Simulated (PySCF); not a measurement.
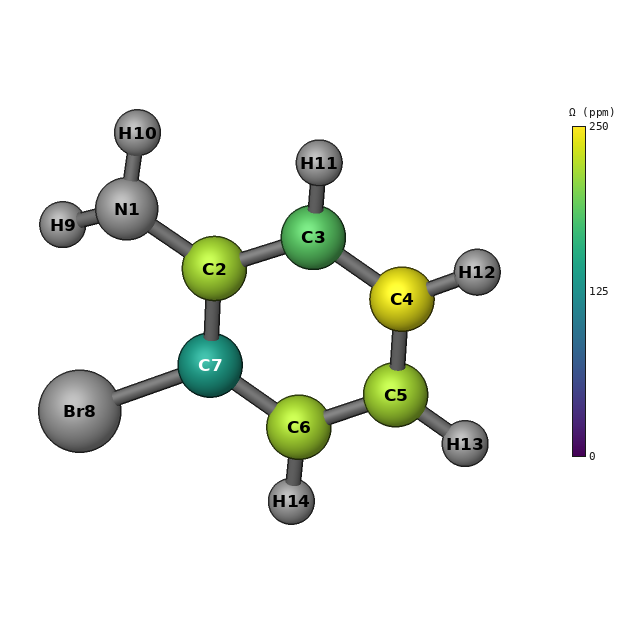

The C atoms are coloured by the span of their shielding tensor. Computed geometry: PBE0-D3(BJ)/def2-SVP optimisation. No frequency run is at hand to confirm it as a minimum. Method: GIAO BHandHLYP/pcSseg-1 NMR shielding, non-relativistic, gas phase (PySCF 2.14.0). Principal shieldings σ11 ≤ σ22 ≤ σ33, span Ω = σ33 − σ11, skew κ = 3(σiso − σ22)/Ω.

Which C atom has the most anisotropic shielding?

C4, with a span of 243 ppm.

Give the shielding tensors of the C atoms.

```
atom    σ11   σ22    σ33  σiso      Ω      κ
  C2  −65.9   2.2  151.3  29.2  217.2   0.37
  C3  −26.3  61.3  160.2  65.1  186.5   0.06
  C4  −69.5  34.3  173.2  46.0  242.7   0.14
  C5  −45.2  55.1  172.0  60.6  217.2   0.08
  C6  −67.7  40.4  150.2  41.0  217.8   0.01
  C7  −18.5  79.4  120.4  60.4  138.9  −0.41
```

Shieldings and span in ppm.

Timing: the BHandHLYP/pcSseg-1 NMR shielding run behind this (14 atoms in its input) needed 21 s of wall time on one thread (processor not recorded).
